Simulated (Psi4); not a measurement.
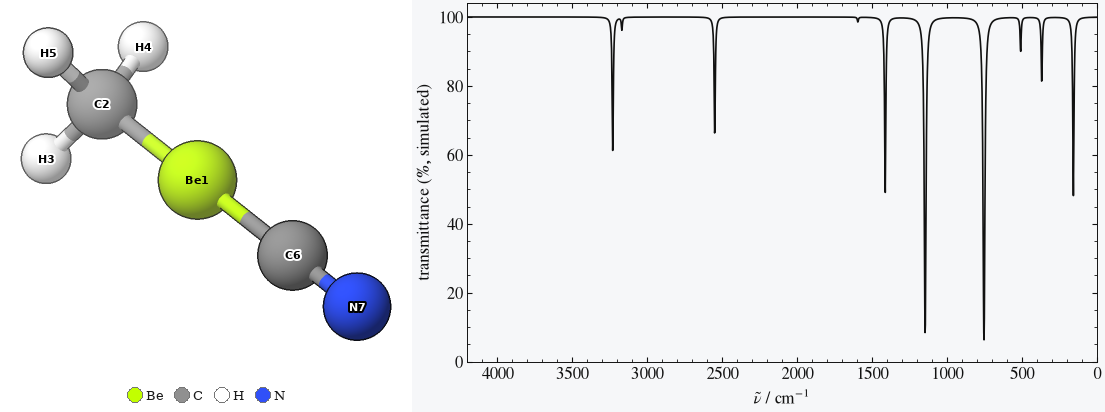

Infrared spectrum of C₂H₃BeN (BeMe(CN)), SMILES [CH3][Be][C]#N, singlet. Unscaled harmonic wavenumbers and double-harmonic intensities, HF/6-31G(d) in Psi4, at a geometry relaxed at this level, isolated molecule. Modes within 2 cm⁻¹ of each other count as one line, with their intensities summed. Lorentzian lines of 8 cm⁻¹ full width. Close modes add up in the curve.

Question: Which lines are the most intense?

Answer: 753.0 cm⁻¹ (218.7 km/mol), 1145.5 cm⁻¹ (196.3 km/mol) and 156.5 cm⁻¹ (57.0 km/mol).

Question: Which is the highest mode?

Answer: 3229.3 cm⁻¹ (38.7 km/mol).

Question: List the modes.

Answer:
```
       cm⁻¹  km/mol
 156.5 (×2)    57.0
 367.7 (×2)    16.8
      508.5     8.2
 753.0 (×2)   218.7
     1145.5   196.3
     1411.9    56.2
1594.2 (×2)     1.1
     2549.0    33.2
     3168.5     2.9
3229.3 (×2)    38.7
```

Known limits of this run: double-zeta basis; Hartree-Fock puts harmonic wavenumbers well above measured bands, often by about a tenth and by far more where static correlation matters.

The Psi4 run behind this (7 atoms in its input) took 8.7 s of wall time on one thread of Intel Xeon 6975P-C (Granite Rapids). The command was `psi4 -n 1 job.dat job.out`. The host was shared with other jobs.
